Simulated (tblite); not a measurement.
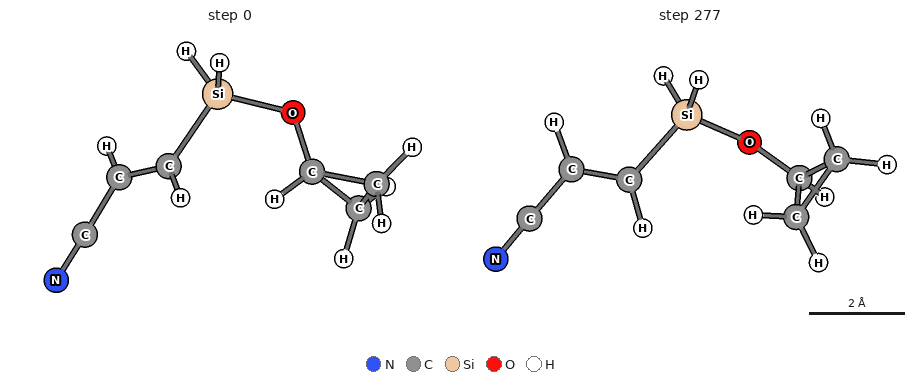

The structure of C6H9NOSi before (left) and after (right) a relaxation, at one scale.

Style: ball-and-stick. Shown face on.

The calculation used tblite, GFN2-xTB geometry optimisation, gas phase. 

### Summarise the run.

After 277 geometry steps the energy has fallen by 0.853 eV. An H atom moves most after the best rigid fit: 2.97 Å. Largest moves by element: H 2.97 Å, C 1.60 Å, O 1.13 Å, N 1.03 Å, Si 0.83 Å. Near-neighbour distances that change, for instance: O–Si 1.708 → 1.615 Å, C–H 1.127 → 1.079 Å, C–C 1.448 → 1.408 Å, C–Si 1.870 → 1.893 Å. Among the angles between lasting bonds that change: Si–O–C 114.7° → 134.5°, O–Si–H 113.9° → 99.4°, C–C–H 110.9° → 118.5°. Among other motions, torsion angles change about C–O by about 160°, C–Si by about 65°, O–Si by about 40°.

Run time: the GFN2-xTB geometry optimisation behind this (18 atoms in its input) took 1.8 s on one thread of Intel Xeon 6975P-C, with a peak memory of 0.18 GiB. The host was shared with other jobs, which can slow a run.
